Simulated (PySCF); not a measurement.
O⁻: atomic calculation

O⁻, configuration 1s2 2s2 2p5, multiplicity 2. Computed at this level: unrestricted PBE0, def2-QZVPPD, non-relativistic, point nucleus (PySCF).

**Results in brief**

| quantity | value |
| --- | --- |
| outcome | converged; a filled orbital lies above zero |
| total energy | −75.073629 hartree |
| kinetic energy | 74.832070 hartree |
| ⟨S²⟩ | 0.759 |
| ⟨L²⟩ | 2.03 |
| SCF iterations | 8 |
| hardware | 1 CPU thread, shared host |
| CPU time | 0.54 s (integrals apart) |

**Remarks**

The highest filled orbital (2p, 1.16 eV) lies above zero. That is common for anions, where the functional's self-interaction leaves the outer electrons unbound; only the finite basis holds them, so such levels depend on it.

**The input**
```python
from pyscf import gto, scf, dft, mp, cc
import basis_set_exchange as bse
mol = gto.M(atom="O 0 0 0", charge=-1, spin=1, symmetry="D2h",
            basis=gto.basis.parse(bse.get_basis("def2-QZVPPD", elements=["O"], fmt="nwchem")))
mf = dft.UKS(mol, xc="PBE0")
mf.irrep_nelec = {'Ag': (2, 2), 'B1u': (1, 1), 'B2u': (1, 1), 'B3u': (1, 0)}
mf.kernel()
```

The script is an equivalent of what the driver set up; the driver started from orbitals of its own, so the log can be shorter than this script's would be, and it computed the properties (radii, ⟨L²⟩, response) afterwards. It held the occupations shell by shell, which the script's counts by irreducible representation don't always enforce.

**Output (extracts)**
```
damping factor = 0
level_shift factor = 0
DIIS = <class 'pyscf.scf.diis.CDIIS'>
diis_start_cycle = 1
diis_space = 10
diis_damp = 0
SCF conv_tol = 1e-09
SCF conv_tol_grad = None
number electrons alpha = 5  beta = 4
XC functionals = PBE0
    C. Adamo and V. Barone.,  J. Chem. Phys. 110, 6158 (1999)
    M. Ernzerhof and G. E. Scuseria.,  J. Chem. Phys. 110, 5029 (1999)
cycle= 1 E= -75.0723795251388  delta_E= -0.00706  |g|= 0.0453  |ddm|= 0.135
cycle= 2 E= -75.0700004246353  delta_E= 0.00238  |g|= 0.0936  |ddm|= 0.0769
cycle= 3 E= -75.0735545063184  delta_E= -0.00355  |g|= 0.00814  |ddm|= 0.0425
cycle= 4 E= -75.0736145029128  delta_E= -6e-05  |g|= 0.00228  |ddm|= 0.00858
cycle= 5 E= -75.0736287642098  delta_E= -1.43e-05  |g|= 0.000591  |ddm|= 0.00703
cycle= 6 E= -75.0736294658748  delta_E= -7.02e-07  |g|= 2.29e-05  |ddm|= 0.00176
cycle= 7 E= -75.0736294668822  delta_E= -1.01e-09  |g|= 1.84e-06  |ddm|= 7.02e-05
cycle= 8 E= -75.0736294668876  delta_E= -5.37e-12  |g|= 1.64e-07  |ddm|= 3.38e-06
converged SCF energy = -75.0736294668876  <S^2> = 0.75870086  2S+1 = 2.008682
```

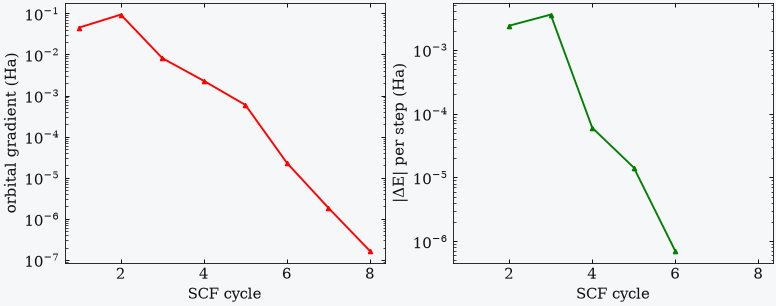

Figure 1. Convergence: orbital gradient and change of the energy from step to step (the smallest changes aren't drawn) against the SCF cycle. The residual comes down, with one marked jump up, by a factor of about 2, at step 2. It goes from 0.045 to 1.6×10⁻⁷ in 8 steps.

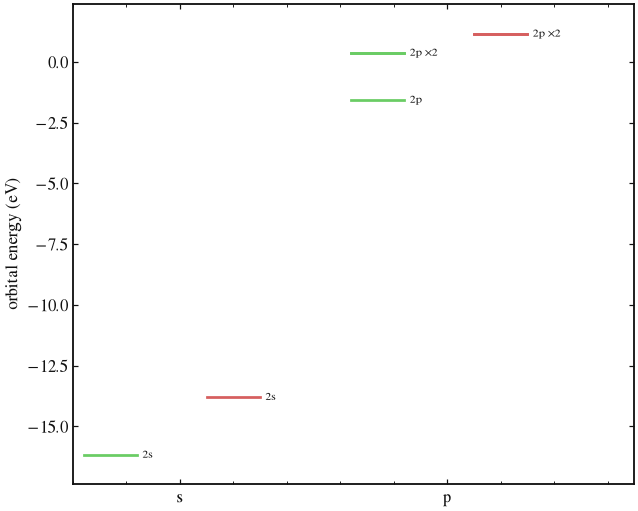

Figure 2. Orbital energies of the mean field, from the top down to −16.2 eV, by angular momentum, α spin at the left of each column and β at the right; ×n counts the orbitals under one label. The highest filled orbital is 2p β at 1.16 eV, the lowest empty one p β at 5.08 eV. A filled level above zero isn't a property of the atom (see the remarks).
